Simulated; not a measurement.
**Is VNiPd in the AlB2 type a stable metal?**

Question: is the lattice of VNiPd in the AlB2 type stable, and if so, what are its coupling constant and resistivity?

Main program and level: unnamed code; DFT PBE, scalar-relativistic, plane waves, PAW; PAW set soft_1.

The structure was built from a prototype and need not be the compound's stable phase.

## 1. Starting point

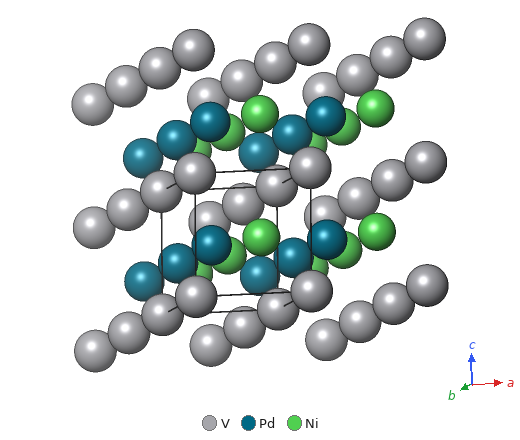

Start, viewed slightly off an axis; vanadium grey, palladium blue, nickel green. 2×3×2 cells are drawn. Some periodic images of atoms are drawn too.

## 2. Rough relaxation

Large forces or a large pressure at the start call for a first relaxation with loose thresholds.

The input, input.yaml:

```yaml
crystal:
  lattice:
    - [3.51205, 0.0, 0.0]
    - [-1.75602, 3.04152, 0.0]
    - [0.0, 0.0, 3.68765]
  atoms:
    - { symbol: V, position: [0.0, 0.0, 0.0] }
    - { symbol: Pd, position: [0.33333333, 0.66666667, 0.5] }
    - { symbol: Ni, position: [0.66666667, 0.33333333, 0.5] }
kpoints:
  mp_grid: { grid: [6, 6, 6] }
hamiltonian:
  xc: pbe
  pseudopotentials: { kind: paw, paw: { folder: soft_1 } }
scf:
  occupations: { method: gaussian, width: 0.1 }
output:
  forces: true
  stress: true
  eigenvalues: true
relax:
  adjacent_minimum: "off"
  f_tol: 0.05
  max_steps: 80
  cell: { stress_tol: 0.5 }
```

On the command line:

```bash
dft run input.yaml --threads 4 --pin off --max-ram 12288MiB --backend cpu --events-out ev --progress --plain --runs-dir out
```

Numbers of over 12 decimals in the logs are rounded to 6 here.

Output:

```text
The last accepted step is kept in <dir> (removed where the run ends without a failure and the disk answers)
Engine: dft, x86_64-unknown-linux-gnu
Pseudopotentials: kind: paw
Pseudopotential: V, paw, valence charge 13, recommended cutoff 420 eV (normal), soft_1/V.paw
Pseudopotential: Pd, paw, valence charge 18, recommended cutoff 420 eV (normal), soft_1/Pd.paw
Pseudopotential: Ni, paw, valence charge 18, recommended cutoff 420 eV (normal), soft_1/Ni.paw
Functional definition: PBE
  parameter kappa = 0.804
  parameter beta = 0.066725
  exchange = pbe_x(kappa = kappa, mu = beta*pi^2/3)
  correlation = pbe_c(beta = beta)
Crystal: 3 atoms, lattice volume = 39.391 Å³
Basis set: ecut = 420 eV, 775 PW (Γ), exchange–correlation on 48×48×50 points (8 copies of the dense FFT grid, shifted against one another)
Bands: 30, of which v1, the nominal top of the filled ones, is band 25 counted from 1 (24 counted from 0)
Symmetry: 12 space group operations
Space group: P-6m2 (ITA 187), of the structure as read, at distance tolerance 3.4e-5 Å
k-points: 28 of 216 (time reversal used)
Non-local potential: V, projectors of the file, l = 0: 3, l = 1: 2, l = 2: 3, l = 3: 1
Non-local potential: Pd, projectors of the file, l = 0: 2, l = 1: 2, l = 2: 2, l = 3: 1
Non-local potential: Ni, projectors of the file, l = 0: 3, l = 1: 2, l = 2: 3, l = 3: 1
PAW form: soft (Blöchl's): semilocal exchange-correlation on the pseudo side does not see the compensation charge
PAW one-centre angular grid: V, 590 points (default); XC on 64 Gauss nodes
PAW one-centre angular grid: Pd, 590 points (default); XC on 64 Gauss nodes
PAW one-centre angular grid: Ni, 590 points (default); XC on 64 Gauss nodes
Initial density: superposition of atomic densities (chi_scale 0.1, normalization cell, long waves kept (reshape's long-wave potential 0.00 eV rms))
Initial wavefunctions: pseudopotential atomic-orbital guess
Functional: x = pbe(κ = 0.804, μ = 0.219515), c = pbe(β = 0.066725)
SCF iter   1: F=—  HF=-15737.116394 eV  |F-HF|=—  |Δ(HF+E_count)|=         —  Δρ=6.32e-1  dr2=2.48e2  ethr=3.10e-3  ⟨swp⟩=4.2  Hψ=2767  notcnv=0
preconditioner: auto → Kerker (q_TF=auto, 2.829 Å⁻¹)  [metal: Δε(μ)=0.021 eV  Ē_g=5.846 eV  σ=0.100 eV  W_gap=0.12  n_scr=20 (ndim 8)  ℏωp=29.6 eV  f_vac=0.000  D(μ)=5.04/eV (n_scr^D=70)]
SCF iter   2: F=—  HF=-15724.752043 eV  |F-HF|=—  |Δ(HF+E_count)|=    1.24e1  Δρ=2.77e-1  dr2=5.05e1  ethr=3.10e-3  ⟨swp⟩=3.1  Hψ=1970  notcnv=0  defer=14
SCF iter   3: F=—  HF=-15721.224003 eV  |F-HF|=—  |Δ(HF+E_count)|=    3.53e0  Δρ=7.29e-2  dr2=3.16e0  ethr=3.10e-3  ⟨swp⟩=3.0  Hψ=1822  notcnv=0  defer=5
SCF iter   4: F=—  HF=-15720.947463 eV  |F-HF|=—  |Δ(HF+E_count)|=   2.77e-1  Δρ=4.58e-2  dr2=1.41e0  ethr=3.10e-3  ⟨swp⟩=2.1  Hψ=1075  notcnv=0  defer=2
SCF iter   5: F=—  HF=-15720.832104 eV  |F-HF|=—  |Δ(HF+E_count)|=   1.15e-1  Δρ=1.60e-2  dr2=1.86e-1  ethr=2.87e-3  ⟨swp⟩=2.0  Hψ=1090  notcnv=0  defer=2
SCF iter   6: F=—  HF=-15720.813638 eV  |F-HF|=—  |Δ(HF+E_count)|=   1.85e-2  Δρ=8.53e-3  dr2=4.96e-2  ethr=3.80e-4  ⟨swp⟩=2.0  Hψ=1001  notcnv=0  defer=2
SCF iter   7: F=—  HF=-15720.809968 eV  |F-HF|=—  |Δ(HF+E_count)|=   3.67e-3  Δρ=2.75e-3  dr2=5.37e-3  ethr=1.01e-4  ⟨swp⟩=1.0  Hψ=846  notcnv=0  defer=2
SCF iter   8: F=—  HF=-15720.809478 eV  |F-HF|=—  |Δ(HF+E_count)|=   4.90e-4  Δρ=8.47e-4  dr2=2.00e-4  ethr=1.10e-5  ⟨swp⟩=1.5  Hψ=866  notcnv=0  defer=2
SCF iter   9: F=—  HF=-15720.809458 eV  |F-HF|=—  |Δ(HF+E_count)|=   1.97e-5  Δρ=4.27e-4  dr2=8.52e-5  ethr=4.09e-7  ⟨swp⟩=2.0  Hψ=1074  notcnv=0  defer=2
SCF iter  10: F=—  HF=-15720.809551 eV  |F-HF|=—  |Δ(HF+E_count)|=   9.26e-5  Δρ=1.06e-4  dr2=6.19e-6  ethr=1.74e-7  ⟨swp⟩=1.4  Hψ=859  notcnv=0  defer=2
SCF iter  11: F=—  HF=-15720.809551 eV  |F-HF|=—  |Δ(HF+E_count)|=   4.34e-7  Δρ=2.72e-5  dr2=1.88e-7  ethr=1.26e-8  ⟨swp⟩=1.4  Hψ=859  notcnv=0  defer=2
SCF iter  12: F=-15720.809550 eV  HF=-15720.809551 eV  |F-HF|=6.79e-8  |Δ(HF+E_count)|=   2.92e-8  Δρ=1.41e-5  dr2=9.09e-8  ethr=2.04e-10  ⟨swp⟩=4.8  Hψ=3145  notcnv=0
SCF 1 converged in 12 iterations: F = -15720.809550 eV  dr2 = 9.09e-8
  greatest PAW one-centre occupation: 1.001 electrons in one spin orbital (limit 2), on the Ni atom at site 2 (counted from 0), in its partial waves of l = 1
relax step   1: F+E_penalty+E_count = -15720.80955049 eV  Δ(F+E_penalty+E_count) = +0.000e0 eV  max|allowed force component| = 2.390e-16 eV/Å  Δτ_max = 0.0000 Å  P = +52.630 GPa  Ω = 39.391 Å³  (12 SCF iters, dr2 threshold 1.00e-7 eV, accepted)
Crystal: 3 atoms, lattice volume = 42.956 Å³
Basis set: ecut = 420 eV, 865 PW (Γ), exchange–correlation on 48×48×50 points (8 copies of the dense FFT grid, shifted against one another)
Initial density: handed on by an earlier stage of this run
Initial wavefunctions: those handed on with the density
iter 1 solved again at ethr=2.13e-3 eV; its pass at ethr=3.10e-3 eV (dr2=1.04e0 eV) is discarded
SCF iter   1: F=—  HF=-15722.352412 eV  |F-HF|=—  |Δ(HF+E_count)|=         —  Δρ=3.80e-2  dr2=1.04e0  ethr=2.13e-3  ⟨swp⟩=1.0  Hψ=4805  notcnv=0
preconditioner: auto → Kerker (q_TF=auto, 2.789 Å⁻¹)  [metal: Δε(μ)=0.002 eV  Ē_g=4.990 eV  σ=0.100 eV  W_gap=0.01  n_scr=20 (ndim 8)  ℏωp=28.3 eV  f_vac=0.000  D(μ)=7.94/eV (n_scr^D=144)]
SCF iter   2: F=—  HF=-15722.271935 eV  |F-HF|=—  |Δ(HF+E_count)|=   8.05e-2  Δρ=1.47e-2  dr2=1.76e-1  ethr=2.13e-3  ⟨swp⟩=2.0  Hψ=945  notcnv=0
SCF iter   3: F=—  HF=-15722.251854 eV  |F-HF|=—  |Δ(HF+E_count)|=   2.01e-2  Δρ=5.82e-3  dr2=2.56e-2  ethr=3.60e-4  ⟨swp⟩=1.0  Hψ=1057  notcnv=0
SCF iter   4: F=—  HF=-15722.248822 eV  |F-HF|=—  |Δ(HF+E_count)|=   3.03e-3  Δρ=1.89e-3  dr2=1.79e-3  ethr=5.23e-5  ⟨swp⟩=1.3  Hψ=855  notcnv=0
SCF iter   5: F=—  HF=-15722.248634 eV  |F-HF|=—  |Δ(HF+E_count)|=   1.88e-4  Δρ=9.56e-4  dr2=3.53e-4  ethr=3.66e-6  ⟨swp⟩=2.5  Hψ=1400  notcnv=0
SCF iter   6: F=—  HF=-15722.248590 eV  |F-HF|=—  |Δ(HF+E_count)|=   4.43e-5  Δρ=3.39e-4  dr2=3.03e-5  ethr=7.20e-7  ⟨swp⟩=1.1  Hψ=841  notcnv=0
SCF iter   7: F=—  HF=-15722.248622 eV  |F-HF|=—  |Δ(HF+E_count)|=   3.21e-5  Δρ=1.18e-4  dr2=6.02e-6  ethr=6.18e-8  ⟨swp⟩=2.1  Hψ=1304  notcnv=0
SCF iter   8: F=—  HF=-15722.248621 eV  |F-HF|=—  |Δ(HF+E_count)|=   1.52e-6  Δρ=3.53e-5  dr2=5.15e-7  ethr=1.23e-8  ⟨swp⟩=2.0  Hψ=1261  notcnv=0
SCF iter   9: F=-15722.248621 eV  HF=-15722.248621 eV  |F-HF|=3.78e-8  |Δ(HF+E_count)|=   9.53e-8  Δρ=1.63e-5  dr2=7.17e-8  ethr=6.12e-10  ⟨swp⟩=5.8  Hψ=3620  notcnv=0
SCF 2 converged in 9 iterations: F = -15722.248621 eV  dr2 = 7.17e-8
[...]
[... from here on, the SCF cycles and remarks between the steps are left out ...]
relax step   4: F+E_penalty+E_count = -15723.60847297 eV  Δ(F+E_penalty+E_count) = -5.208e-1 eV  max|allowed force component| = 4.395e-17 eV/Å  Δτ_max = 0.0000 Å  P = +1.914 GPa  Ω = 43.734 Å³  energy of the carried Pulay correction = -4.177e-3 eV  (9 SCF iters, dr2 threshold 3.00e-7 eV, accepted)
relax step   5: F+E_penalty+E_count = -15724.02875688 eV  Δ(F+E_penalty+E_count) = -4.203e-1 eV  max|allowed force component| = 4.009e-17 eV/Å  Δτ_max = 0.0000 Å  P = -0.270 GPa  Ω = 42.751 Å³  energy of the carried Pulay correction = -3.629e-3 eV  (8 SCF iters, dr2 threshold 3.00e-7 eV, accepted)
relax step   6: F+E_penalty+E_count = -15724.40578022 eV  Δ(F+E_penalty+E_count) = -3.770e-1 eV  max|allowed force component| = 4.318e-17 eV/Å  Δτ_max = 0.0000 Å  P = -0.595 GPa  Ω = 41.404 Å³  energy of the carried Pulay correction = -2.751e-3 eV  (8 SCF iters, dr2 threshold 3.00e-7 eV, accepted)
relax step   7: F+E_penalty+E_count = -15724.76460474 eV  Δ(F+E_penalty+E_count) = -3.588e-1 eV  max|allowed force component| = 2.467e-17 eV/Å  Δτ_max = 0.0000 Å  P = -0.329 GPa  Ω = 39.984 Å³  energy of the carried Pulay correction = -1.782e-3 eV  (8 SCF iters, dr2 threshold 3.00e-7 eV, accepted)
relax step   8: F+E_penalty+E_count = -15724.94622750 eV  Δ(F+E_penalty+E_count) = -1.816e-1 eV  max|allowed force component| = 7.016e-17 eV/Å  Δτ_max = 0.0000 Å  P = +0.955 GPa  Ω = 38.787 Å³  energy of the carried Pulay correction = -9.635e-4 eV  (8 SCF iters, dr2 threshold 3.00e-7 eV, accepted)
relax step   9: F+E_penalty+E_count = -15724.94638302 eV  Δ(F+E_penalty+E_count) = -1.555e-4 eV  max|allowed force component| = 3.238e-17 eV/Å  Δτ_max = 0.0000 Å  P = -0.510 GPa  Ω = 38.992 Å³  energy of the carried Pulay correction = -1.147e-3 eV  (6 SCF iters, dr2 threshold 3.00e-7 eV, accepted)
relax step  10: F+E_penalty+E_count = -15724.94657095 eV  Δ(F+E_penalty+E_count) = -1.879e-4 eV  max|allowed force component| = 7.228e-17 eV/Å  Δτ_max = 0.0000 Å  P = +0.008 GPa  Ω = 38.914 Å³  energy of the carried Pulay correction = -1.079e-3 eV  (6 SCF iters, dr2 threshold 3.00e-7 eV, accepted)
relax step  11: F+E_penalty+E_count = -15725.10176536 eV  Δ(F+E_penalty+E_count) = -1.552e-1 eV  max|allowed force component| = 7.768e-17 eV/Å  Δτ_max = 0.0000 Å  P = +6.025 GPa  Ω = 38.914 Å³  stress off target by 8.84e0 GPa  SCF on the basis re-selected at this cell (its energy is not comparable with the rows above)  (7 SCF iters)
relax step  12: F+E_penalty+E_count = -15725.13550183 eV  Δ(F+E_penalty+E_count) = -3.374e-2 eV  max|allowed force component| = 8.635e-17 eV/Å  Δτ_max = 0.0000 Å  P = +1.341 GPa  Ω = 39.780 Å³  energy of the carried Pulay correction = -5.890e-4 eV  (6 SCF iters, dr2 threshold 3.00e-7 eV, accepted)
relax step  13: F+E_penalty+E_count = -15725.13906753 eV  Δ(F+E_penalty+E_count) = -3.566e-3 eV  max|allowed force component| = 1.412e-17 eV/Å  Δτ_max = 0.0000 Å  P = +0.321 GPa  Ω = 39.987 Å³  energy of the carried Pulay correction = -7.333e-4 eV  (6 SCF iters, dr2 threshold 3.00e-7 eV, accepted)
iter 1 solved again at ethr=3.48e-8 eV; its pass at ethr=3.10e-3 eV (dr2=1.71e-5 eV) is discarded
SCF iter   1: F=—  HF=-15725.139179 eV  |F-HF|=—  |Δ(HF+E_count)|=         —  Δρ=7.70e-4  dr2=5.15e-6  ethr=3.48e-8  ⟨swp⟩=3.0  Hψ=5277  notcnv=0
preconditioner: auto → none  [metal: Δε(μ)=0.020 eV  Ē_g=4.743 eV  σ=0.100 eV  W_gap=0.11  n_scr=8 (ndim 8)  ℏωp=29.4 eV  f_vac=0.000  D(μ)=7.52/eV (n_scr^D=136)]
SCF iter   2: F=—  HF=-15725.139622 eV  |F-HF|=—  |Δ(HF+E_count)|=   4.43e-4  Δρ=3.85e-4  dr2=1.29e-6  ethr=1.05e-8  ⟨swp⟩=1.0  Hψ=840  notcnv=0
SCF iter   3: F=—  HF=-15725.139770 eV  |F-HF|=—  |Δ(HF+E_count)|=   1.48e-4  Δρ=1.66e-5  dr2=4.07e-8  ethr=2.64e-9  ⟨swp⟩=1.0  Hψ=840  notcnv=0
iter 4 did not close the SCF: its close was put off for the readings that it lacked (scf_convergence_deferred on its scf_iter line)
SCF iter   4: F=-15725.139770 eV  HF=-15725.139770 eV  |F-HF|=5.24e-10  |Δ(HF+E_count)|=   9.30e-8  Δρ=2.19e-6  dr2=9.41e-10  ethr=8.30e-11  ⟨swp⟩=2.0  Hψ=1179  notcnv=0
iter 5 did not close the SCF: its close was put off for the readings that it lacked (scf_convergence_deferred on its scf_iter line)
SCF iter   5: F=-15725.139770 eV  HF=-15725.139770 eV  |F-HF|=2.73e-11  |Δ(HF+E_count)|=   1.37e-9  Δρ=4.84e-7  dr2=5.55e-11  ethr=1.92e-12  ⟨swp⟩=2.5  Hψ=1346  notcnv=0
SCF iter   6: F=-15725.139770 eV  HF=-15725.139770 eV  |F-HF|=1.09e-11  |Δ(HF+E_count)|=  1.64e-11  Δρ=2.02e-7  dr2=1.28e-11  ethr=1.00e-12  ⟨swp⟩=2.0  Hψ=2147  notcnv=0
SCF 14 converged in 6 iterations: F = -15725.139770 eV  dr2 = 1.28e-11
relax step  14: F+E_penalty+E_count = -15725.13976999 eV  Δ(F+E_penalty+E_count) = -7.025e-4 eV  max|allowed force component| = 4.236e-17 eV/Å  Δτ_max = 0.0000 Å  P = +0.317 GPa  Ω = 39.987 Å³  stress off target by 4.73e-1 GPa  SCF on the basis re-selected at this cell (its energy is not comparable with the rows above)  (6 SCF iters)
basis re-selected at this cell: Δ(F+E_penalty+E_count) = -7.025e-4 eV, ΔP = -0.005 GPa vs the last step (what re-selecting the basis moved, of the pressure what is left beyond the Pulay correction that the steps carried, after the strain that the cell walked since its last selection, with what the two solves' SCF thresholds leave and, on support functions, any second-order correction that the steps lacked; it is no m [...]
SCF converged after 6 iterations
Free energy (F): -15725.139770 eV
Harris-Foulkes:  -15725.139770 eV  (|F-HF|=1.09e-11)
Internal energy: -15725.102184 eV  (E = F + TS)
E sigma→0 (E₀):  -15725.120977 eV
Entropy (-TS):   -0.037586 eV (-12.529 meV/atom)
Fermi energy:    17.935799 eV
--- Per-component energies (eV) ---
  E_band       = -600.211015
  E_kinetic    = 1082.913031
  E_local      = -5917.537107  (includes V_loc(G=0)·N_el)
  E_nonlocal   = 331.903863
  E_hartree    = 2802.737370
  E_xc         = -366.911909
  E_vxc        = -466.991534  (∫ρ·V_xc dr)
  E_paw        = -6591.621228  (= ΣΔE_a)
  E_vpaw       = -1235.976185  (= ΣTr[D̂ρ^β])
  E_aug_tail   = 0.002369  (compensation charges beyond the density's cutoff)
  E_ewald      = -7066.588574
  E_smearing   = -0.037586  (= −TS)
  E_closure    = -0.000000  (closes the sum)
  Σ components = -15725.139770   (vs F -15725.139770, Δ=0.00e0)
--- Forces (eV/Å), atoms counted from 1 ---
  atom   1  V      0.00000000     0.00000000     0.00000000
  atom   2  Pd     0.00000000    -0.00000000    -0.00000000
  atom   3  Ni    -0.00000000     0.00000000    -0.00000000
  max |Σ_I F_I| component: 3.95e-17 eV/Å
--- Stress (GPa, compression-positive) ---
        0.238679      -0.000000       0.000000
       -0.000000       0.238679       0.000000
        0.000000       0.000000       0.472659
  P = ⅓ Tr σ = 0.3167 GPa (3.167 kbar)
--- Band table (eV; the first three rows and the last of 28) ---
  k-point 0: bands = [... 21 lower, 16.8347, 17.1510, 17.1510, 17.2516, 17.2516, 19.9727, 19.9727, 24.7994, ... 1 higher]
  k-point 1: bands = [... 21 lower, 16.9197, 16.9197, 17.5311, 18.0979, 18.0979, 19.5739, 19.5739, 25.5257, ... 1 higher]
  k-point 2: bands = [... 21 lower, 16.3903, 17.2951, 19.0254, 19.0254, 19.1354, 19.1354, 19.2417, 24.4250, ... 1 higher]
  k-point 27: bands = [... 21 lower, 17.7585, 17.8199, 18.0655, 18.3595, 18.7761, 20.3057, 20.3745, 22.4240, ... 1 higher]
--- Relaxed structure (12 steps of the walk, 12 accepted, 2 SCFs on fresh bases) ---
  F+E_penalty+E_count = -15725.13976999 eV   max|allowed force component| = 4.236e-17 eV/Å   (the final SCF, on the basis selected at the relaxed cell)
  cell:  # Å, volume = 39.9875 Å³
    - [4.249611, -3.4929964997854977e-6, 0]
    - [-2.124802, 3.680273, -5.439499512034634e-18]
    - [0, -6.595039964799935e-18, 2.556792]
  atoms:
    - { symbol: V, position: [0, 0, 0] }
    - { symbol: Pd, position: [0.333333, 0.666667, 0.5] }
    - { symbol: Ni, position: [0.666667, 0.333333, 0.5] }
```

Run time: 17 s. Hardware: 4 threads of Intel Xeon 6975P-C (Granite Rapids), shared host; peak memory 0.47 GiB.

This run has no spin polarisation, although Ni and V can carry a moment.

Step by step:

```csv
step,energy less that of the first step (eV),largest force component (eV/Å),pressure (GPa),volume (Å³)
1,0.0000,0.0000,52.63,39.39
2,-1.4391,0.0000,20.92,42.96
3,-2.2781,0.0000,7.59,44.00
4,-2.7989,0.0000,1.91,43.73
5,-3.2192,0.0000,-0.27,42.75
6,-3.5962,0.0000,-0.59,41.40
7,-3.9551,0.0000,-0.33,39.98
8,-4.1367,0.0000,0.95,38.79
9,-4.1368,0.0000,-0.51,38.99
10,-4.1370,0.0000,0.01,38.91
11*,-4.2922,0.0000,6.03,38.91
12,-4.3260,0.0000,1.34,39.78
13,-4.3295,0.0000,0.32,39.99
14*,-4.3302,0.0000,0.32,39.99
```

Relaxation steps marked * repeat the geometry before them on a plane-wave basis chosen anew for their cell, so energy and pressure can jump there.

The run keeps the 12 symmetry operations that it works with, so distortions that break them were not tested.

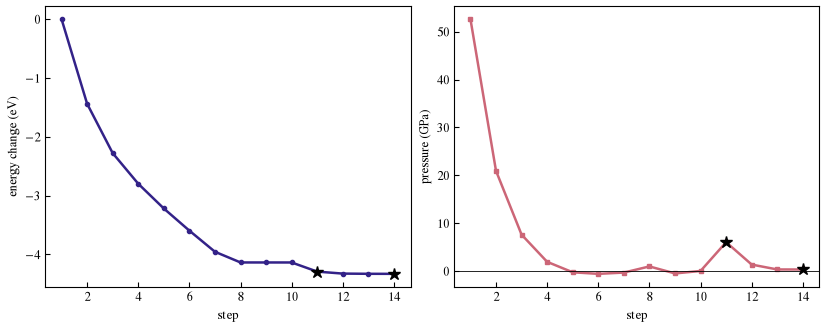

Energy and pressure along the relaxation. Stars mark steps on a basis chosen anew.

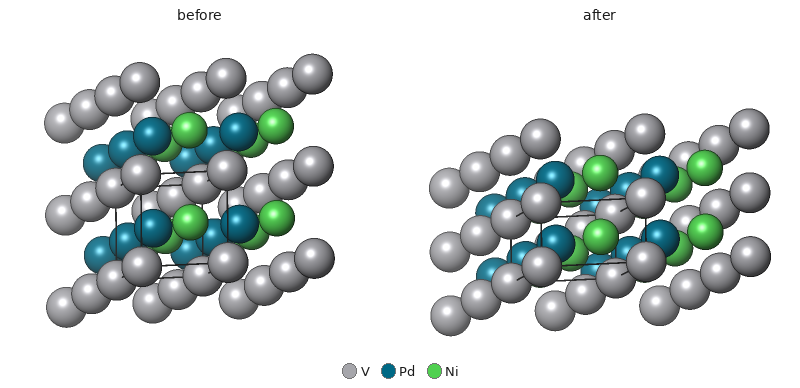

Before and after, at one scale.

```csv
cell as run,before,after,change
a (Å),3.512,4.250,+21.0 %
b (Å),3.512,4.250,+21.0 %
c (Å),3.688,2.557,-30.7 %
volume (Å³/atom),13.13,13.33,+1.5 %
```

Final coordinates:

```
V Pd Ni
1.0
     4.24961    0.00000    0.00000
    -2.12480    3.68027    0.00000
     0.00000    0.00000    2.55679
V Pd Ni
1 1 1
Cartesian
  0.0000 0.0000 0.0000
  0.0000 2.4535 1.2784
  2.1248 1.2268 1.2784
```

This step gave:

- pressure: 0.3167 GPa
- volume per atom: 13.33 Å³/atom
- metallic on mesh: yes
- gap on the k-mesh: 0 eV

The largest force is now zero by symmetry and the largest stress component 0.47 GPa.

## 3. Relaxing cell and atoms

Lattice constant and positions set the bands and the force constants, so the cell is relaxed first.

input.yaml, the sections that differ from step 2:

```yaml
crystal:
  lattice:
    - [4.249610643, -3.493e-06, 0.0]
    - [-2.1248022965, 3.6802725195, 0.0]
    - [0.0, 0.0, 2.5567915005]
  atoms:
    - { symbol: V, position: [0.0, 0.0, 0.0] }
    - { symbol: Pd, position: [0.3333333333, 0.6666666667, 0.5] }
    - { symbol: Ni, position: [0.6666666667, 0.3333333333, 0.5] }
kpoints:
  mp_grid: { grid: [9, 9, 12] }
relax:
  adjacent_minimum: "off"
  f_tol: 0.005
  max_steps: 80
  cell: { stress_tol: 0.05 }
# hamiltonian, scf, output: as in step 2
```

Output:

```text
[the first part of the log is left out]
  E_vxc        = -466.948930  (∫ρ·V_xc dr)
  E_paw        = -6591.462564  (= ΣΔE_a)
  E_vpaw       = -1235.683356  (= ΣTr[D̂ρ^β])
  E_aug_tail   = 0.002363  (compensation charges beyond the density's cutoff)
  E_ewald      = -7065.085188
  E_smearing   = -0.021072  (= −TS)
  E_closure    = 0.000000  (closes the sum)
  Σ components = -15725.140505   (vs F -15725.140505, Δ=0.00e0)
[...]
--- Stress (GPa, compression-positive) ---
        0.007608       0.000000      -0.000000
       -0.000000       0.007608       0.000000
       -0.000000       0.000000       0.010256
  P = ⅓ Tr σ = 0.0085 GPa (0.085 kbar)
--- Band table (eV; the first three rows and the last of 84) ---
[...]
--- Relaxed structure (3 steps of the walk, 3 accepted, 1 SCFs on fresh bases) ---
[...]
cell:  # Å, volume = 40.0076 Å³
    - [4.241270, -3.486129061403173e-6, 1.949186960276418e-19]
    - [-2.120632, 3.673049, 0]
    - [1.1727344153634682e-19, 0, 2.568147]
  atoms:
    - { symbol: V, position: [0, 0, 0] }
    - { symbol: Pd, position: [0.333333, 0.666667, 0.500000] }
    - { symbol: Ni, position: [0.666667, 0.333333, 0.500000] }
```

Run time: 10 s. Hardware: 4 threads; peak memory 0.53 GiB; 38 s of CPU time.

Relaxation path:

```csv
step,energy less that of the first step (eV),largest force component (eV/Å),pressure (GPa),volume (Å³)
1,0.0000,0.0000,0.09,39.99
2,-0.0011,0.0000,0.00,40.01
3,-0.0011,0.0000,0.01,40.01
4,-0.0011,0.0000,0.01,40.01
```

The log counts 1 steps on a newly chosen plane-wave basis, not all of them marked here; energy and pressure can jump at such steps.

```csv
"conventional cell, symmetrised",before,after,change
a (Å),4.250,4.241,-0.2 %
b (Å),4.250,4.241,-0.2 %
c (Å),2.557,2.568,+0.4 %
volume (Å³/atom),13.33,13.34,+0.1 %
```

The relaxed structure:

```xyz
3
Lattice="4.2413 0.0000 0.0000 -2.1206 3.6730 0.0000 0.0000 0.0000 2.5681" Properties=species:S:1:pos:R:3 pbc="T T T"
V     0.0000    0.0000    0.0000
Pd    0.0000    2.4487    1.2841
Ni    2.1206    1.2243    1.2841
```

Numbers from this step:

| Item | Value |
| --- | --- |
| pressure | 0.008491 GPa |
| volume per atom | 13.34 Å³/atom |

The largest force is now zero by symmetry and the largest stress component 0.010 GPa.

(Part 1 of 3 ends here.)

[Logs are printed without paths, hosts, clocks, repeated set-up lines and the standing remarks that a program may print on its own settings, such as how far it seeks lower states.]

[Hosts, paths, dates, database ids (printed as entryN), source tags and the programs' standing remarks are cut or masked in the printed files.]
